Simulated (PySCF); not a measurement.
**NMR shielding calculation of C₇H₁₉Cl₃Si₃**

System: C₇H₁₉Cl₃Si₃.
Method: GIAO B3LYP/6-31G* NMR shielding, non-relativistic, gas phase (PySCF 2.14.0).

The geometry comes from this level: GFN2-xTB. Figures and captions count atoms from 1; the log counts them from 0 in places.

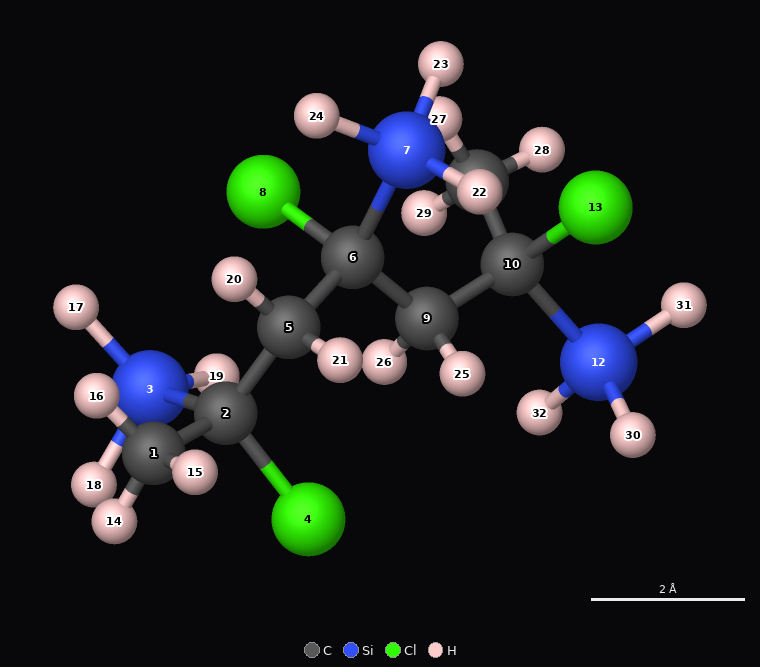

**Figure 1.** The structure (ball-and-stick view, seen at a tilt; atoms are numbered from 1 in the order of the input).

## Results in brief

- outcome: converged
- total energy: −2527.195070 hartree
- HOMO: −7.48 eV
- LUMO: 0.06 eV
- dipole moment: 0.47 D
- isotropic shielding, C: 128.9 to 164.8 ppm
- isotropic shielding, Si: 428.9 to 438.8 ppm
- isotropic shielding, Cl: 731.2 to 758.0 ppm
- isotropic shielding, H: 27.6 to 31.1 ppm
- hardware: 1 CPU thread, shared host
- wall time: 2.6 min
- peak memory: 1.4 GiB

## Input
```
{"job": {"xc": "B3LYP", "basis": "6-31G*", "kind": "nmr", "pop": false}, "charge": 0, "multiplicity": 1}
C      3.492750     1.454483     0.180321
C      2.167930     0.840250    -0.255145
Si     2.511001    -0.584532    -1.502657
Cl     1.345309     2.113064    -1.251996
C      1.343518     0.563880     1.000912
C      0.087523    -0.303567     0.926644
Si    -0.532612    -0.588263     2.733300
Cl     0.643774    -1.937906     0.413226
C     -0.900126     0.247641    -0.093258
C     -2.325840    -0.282600    -0.136866
C     -2.440093    -1.782433    -0.323987
Si    -3.362017     0.687566    -1.438414
Cl    -3.119883     0.143695     1.427406
H      4.060519     1.795181    -0.682201
H      3.331888     2.305801     0.842276
H      4.087752     0.711658     0.709156
H      3.232562    -1.664031    -0.837770
H      3.406992     0.037568    -2.484236
H      1.303044    -0.979439    -2.216838
H      2.029232     0.083423     1.705054
H      1.052093     1.522562     1.444431
H     -0.999275     0.667063     3.311501
H     -1.448400    -1.715961     2.804770
H      0.690726    -0.988356     3.442353
H     -0.958093     1.324146     0.092212
H     -0.489095     0.117444    -1.097803
H     -1.999455    -2.334977     0.502010
H     -3.485933    -2.072714    -0.408584
H     -1.928787    -2.069059    -1.241353
H     -3.248222     2.106945    -1.121485
H     -4.738127     0.217439    -1.314615
H     -2.825876     0.395634    -2.768642
```

The first line tells a small driver script what to run in PySCF; the rest is the geometry in Å.

Launched with:
```bash
OMP_NUM_THREADS=1 python <driver script> task.json out
```

## What the program printed
```
coarse grid: 29128 points
cycle   1  E = -2527.2824793603  dE =  1.089e+00  |g| = 4.943e-01  |ddm| = 5.061e+00
cycle   2  E = -2527.2860936483  dE = -3.614e-03  |g| = 4.965e-01  |ddm| = 1.107e+00
cycle   3  E = -2527.3502888075  dE = -6.420e-02  |g| = 5.490e-02  |ddm| = 5.345e-01
cycle   4  E = -2527.3507841508  dE = -4.953e-04  |g| = 3.326e-02  |ddm| = 9.160e-02
cycle   5  E = -2527.3510597991  dE = -2.756e-04  |g| = 9.021e-03  |ddm| = 4.822e-02
cycle   6  E = -2527.3510811746  dE = -2.138e-05  |g| = 1.589e-03  |ddm| = 1.460e-02
cycle   7  E = -2527.3510818959  dE = -7.213e-07  |g| = 3.704e-04  |ddm| = 2.703e-03
final grid: 251544 points
cycle   8  E = -2527.1950547715  dE = -6.202e-05  |g| = 7.581e-03  |ddm| = 4.737e-02
cycle   9  E = -2527.1950399905  dE =  1.478e-05  |g| = 1.059e-02  |ddm| = 1.942e-02
cycle  10  E = -2527.1950699016  dE = -2.991e-05  |g| = 1.387e-03  |ddm| = 1.304e-02
cycle  11  E = -2527.1950703953  dE = -4.937e-07  |g| = 2.664e-04  |ddm| = 1.890e-03
cycle  12  E = -2527.1950704125  dE = -1.712e-08  |g| = 6.378e-05  |ddm| = 3.291e-04
cycle  13  E = -2527.1950704134  dE = -9.331e-10  |g| = 2.824e-05  |ddm| = 1.062e-04
```

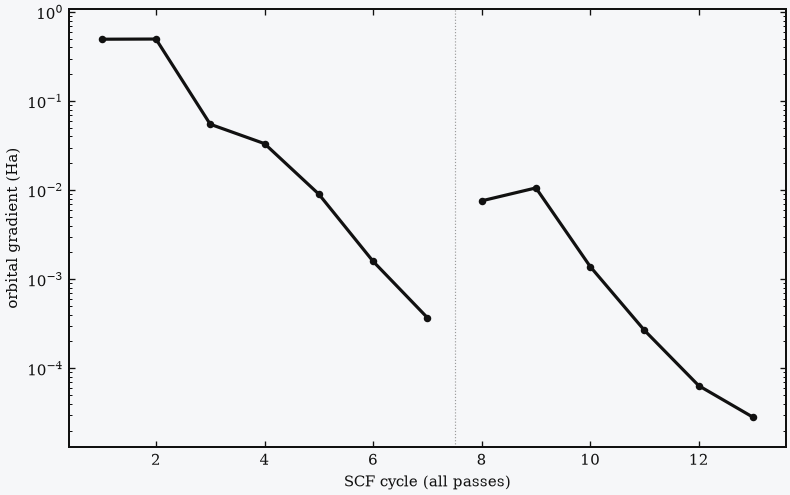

**Figure 2.** Convergence of the self-consistent field: orbital gradient against the SCF cycle. The dotted line marks the change from a coarse to the final integration grid. The first 7 cycles use a coarse grid, the final grid takes over at cycle 8, and the field converges after 13 cycles in all.

```
converged SCF energy = -2527.1950704134

GIAO shielding tensors (ppm)
atom      isotropic    diamagn.    paramagn.     s11        s22        s33       span
  0 C      158.370     246.908     -88.538    134.732    152.110    188.269     53.537
  1 C      134.283     242.457    -108.174    109.625    122.677    170.549     60.924
  2 Si     438.764     881.683    -442.919    398.066    425.774    492.452     94.385
  3 Cl     731.219    1149.767    -418.549    576.189    604.568   1012.899    436.710
  4 C      134.838     245.696    -110.859    122.084    129.090    153.339     31.255
  5 C      128.908     244.629    -115.721    107.842    117.799    161.082     53.241
  6 Si     436.158     881.821    -445.663    392.032    421.223    495.219    103.187
  7 Cl     754.998    1151.794    -396.796    608.150    713.563    943.281    335.131
  8 C      142.010     250.008    -107.997    131.684    142.796    151.552     19.868
  9 C      131.347     241.947    -110.600    102.828    119.138    172.076     69.249
 10 C      164.823     248.678     -83.855    151.902    162.291    180.277     28.375
 11 Si     428.948     882.155    -453.207    385.191    416.823    484.829     99.639
 12 Cl     758.032    1148.825    -390.793    580.197    733.726    960.173    379.975
 13 H       30.780      29.981       0.799     26.806     28.653     36.883     10.077
 14 H       30.720      30.021       0.699     27.043     28.819     36.299      9.256
 15 H       31.065      29.759       1.306     26.880     28.476     37.840     10.960
 16 H       27.896      31.812      -3.917     23.378     27.111     33.198      9.820
 17 H       28.385      31.048      -2.663     24.586     26.725     33.844      9.258
 18 H       27.758      32.251      -4.493     23.619     28.896     30.759      7.140
 19 H       30.089      34.413      -4.324     24.442     32.396     33.428      8.986
 20 H       29.970      32.964      -2.995     25.420     31.512     32.977      7.557
 21 H       27.823      31.033      -3.210     23.569     26.800     33.099      9.530
 22 H       27.632      31.333      -3.702     23.550     27.766     31.579      8.030
 23 H       28.528      31.712      -3.184     24.514     27.611     33.458      8.944
 24 H       29.635      34.700      -5.065     22.960     31.670     34.276     11.316
 25 H       29.169      35.430      -6.260     22.889     29.478     35.140     12.251
 26 H       29.875      32.278      -2.403     25.346     31.588     32.690      7.343
 27 H       30.748      30.848      -0.100     26.474     29.098     36.672     10.199
 28 H       30.966      31.935      -0.969     26.669     29.988     36.242      9.574
 29 H       28.345      30.866      -2.520     24.950     27.167     32.918      7.968
 30 H       28.387      30.203      -1.816     24.569     26.632     33.961      9.392
 31 H       28.205      30.784      -2.579     24.274     26.859     33.482      9.209
```

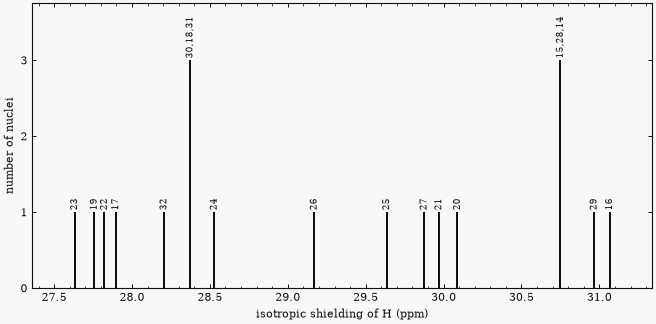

**Figure 3.** Isotropic shieldings of the hydrogen nuclei in this fixed geometry, labelled by atom number; shielding grows to the right, so chemical shift grows to the left. The least shielded is H23 (27.6 ppm), the most shielded H16 (31.1 ppm).

Hardware: one thread of Arm Neoverse N1. The machine was shared with other jobs.
